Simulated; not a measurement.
## Electronic structure of Cl$_{2}$HIn in real space

The calculation's input:

```
crystal:
  periodic: [false, false, false]
  atoms:
    - {symbol: In, position_ang: [1.536155, 0.427786, -0.752726]}
    - {symbol: Cl, position_ang: [-1.009144, -0.467051, -1.162731]}
    - {symbol: H, position_ang: [-0.673954, -0.187744, 0.329794]}
    - {symbol: Cl, position_ang: [0.147043, 0.227009, 1.585663]}
basis:
  gaussian: {orbitals: def2-TZVPP}
hamiltonian: {xc: pbe0, dispersion: d4}
output: {orbitals: {seedname: orbitals}}
```

Command:

```sh
dft run in.yaml --threads 2 --pin off --events-out ev --progress --plain --max-ram 4352MiB
```

A transition-state structure; geometry: PBE0-D4/def2-TZVP; core potentials replace the inner electrons of In.

Method: RKS PBE0-D4/def2-TZVPP.

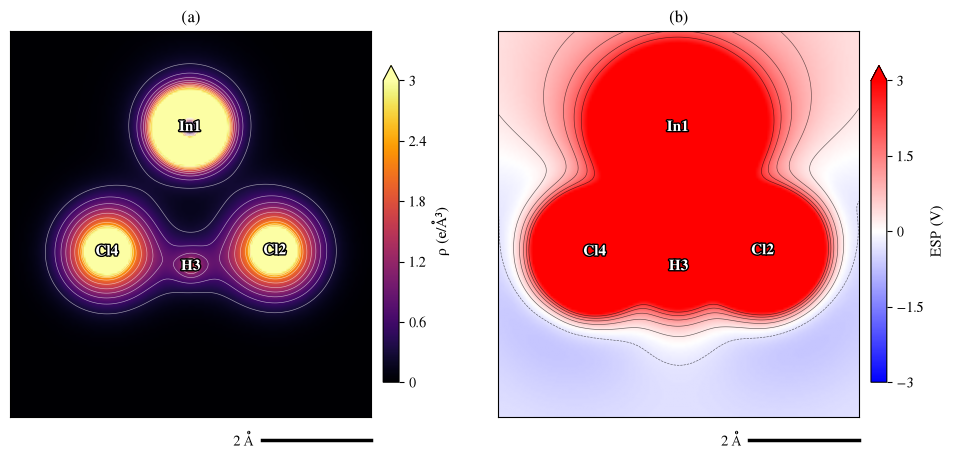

Figure 1. (a) electron density; (b) electrostatic potential on the molecular plane.

### Describe what can be read from this map.

- The plane passes through In, Cl and H nuclei.
- In–Cl (2.73 Å): the density is about 0.27 e/Å³ at the midpoint.
- Cl–H (1.55 Å): ρ is about 1.4 e/Å³ halfway.
- In this plane, outside the dense part of the molecule, the potential is most negative (−0.7 V) near Cl2 and Cl4.

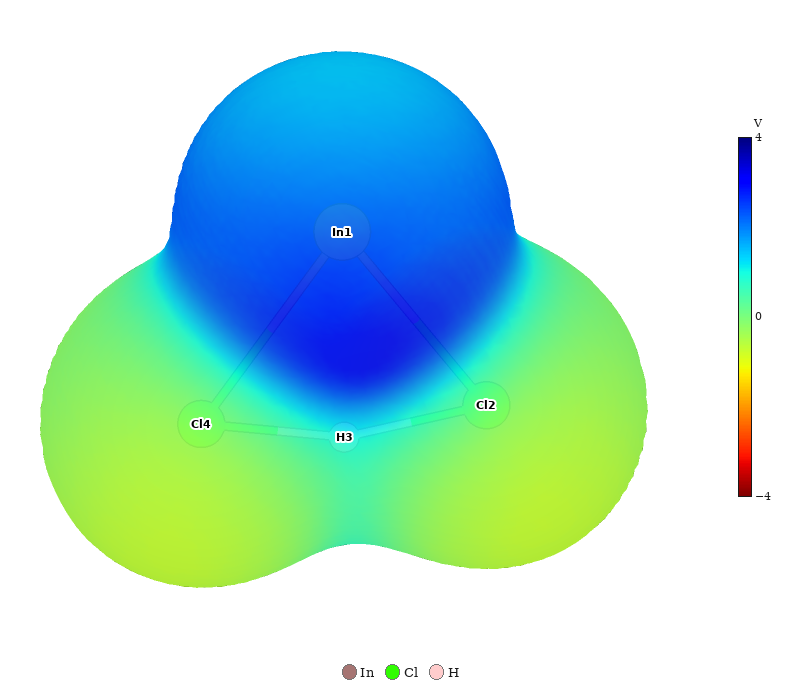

Figure 2. The electrostatic potential painted on the density surface at 0.004 e/bohr³, seen at a tilt; red is negative and blue positive.

### Which sites attract a positive test charge, and which a negative one?

A positive charge is drawn to the negative regions and a negative charge to the positive ones. The most negative region (about −0.7 V) lies over Cl2 and Cl4, the most positive (about +3.0 V) over In1.

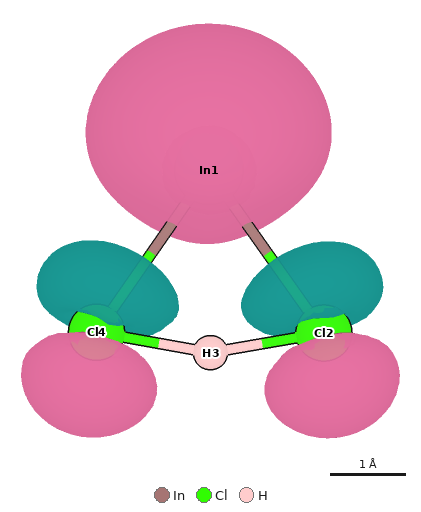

Figure 3. One frontier orbital at ±0.1 Å⁻³ᐟ² (teal and pink are the two phases), seen at a tilt.

### Which orbital is it: HOMO or LUMO?

The HOMO, at −7.72 eV. By Hirshfeld shares it lies mainly on In1 (about 60 %), Cl2 (about 20 %) and Cl4 (about 20 %); it is symmetric in the molecular plane (an in-plane orbital: σ, lone-pair or in-plane π type).

Run time: the PBE0-D4/def2-TZVPP run behind this (4 atoms in its input) took 3 s of wall time on 2 threads of Arm Neoverse V2. The host was shared with other jobs. The program was a development build.
